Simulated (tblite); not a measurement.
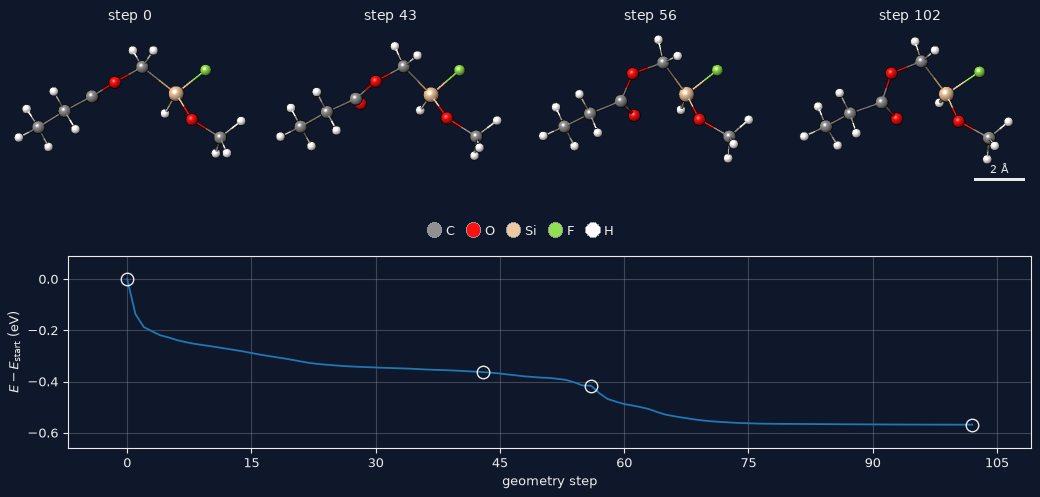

Frames of a relaxation of C5H11FO3Si, marked on the history of the run. The picture is a ball-and-stick view, seen face on.

Computed with GFN2-xTB geometry optimisation, gas phase (tblite 0.8.0). 

### Describe the path.

After 102 geometry steps the energy has fallen by 0.568 eV. The atom that moves furthest after the best rigid fit is an O atom (1.50 Å). Largest moves by element: O 1.50 Å, H 0.66 Å, C 0.55 Å, Si 0.46 Å, F 0.26 Å. Some distances before and after: O–Si 3.440 → 2.265 Å, C–Si 3.467 → 2.860 Å, O–Si 1.679 → 1.615 Å, C–O 1.360 → 1.307 Å. Bond angles that change, for instance: O–Si–H 107.6° → 121.0°, C–Si–F 108.2° → 97.5°, F–Si–H 108.6° → 98.0°. Among other motions, groups turn about C–O by about 60°, C–C by about 50°, C–O by about 25°. The run took 1.6 s on 1 thread of Arm Neoverse N1 (shared host). From step 0 to 43: O and H atoms move most (0.44 Å), energy −0.363 eV. From step 43 to 56: an O atom moves most (0.83 Å), energy −0.053 eV. From step 56 to 102: an H atom moves most (0.29 Å), energy −0.152 eV.

| step | E − E(0), eV |
| --- | --- |
| 0 | 0.0000 |
| 1 | -0.1368 |
| 2 | -0.1871 |
| 3 | -0.2040 |
| 4 | -0.2194 |
| 5 | -0.2280 |
| 6 | -0.2381 |
| 7 | -0.2459 |
| 8 | -0.2521 |
| 9 | -0.2569 |
| 10 | -0.2617 |
| 15 | -0.2886 |
| 20 | -0.3156 |
| 25 | -0.3367 |
| 29 | -0.3438 |
| 34 | -0.3496 |
| 39 | -0.3563 |
| 44 | -0.3656 |
| 49 | -0.3822 |
| 54 | -0.4033 |
| 58 | -0.4679 |
| 63 | -0.5076 |
| 68 | -0.5453 |
| 73 | -0.5602 |
| 78 | -0.5649 |
| 83 | -0.5658 |
| 87 | -0.5667 |
| 92 | -0.5675 |
| 97 | -0.5680 |
| 102 | -0.5682 |
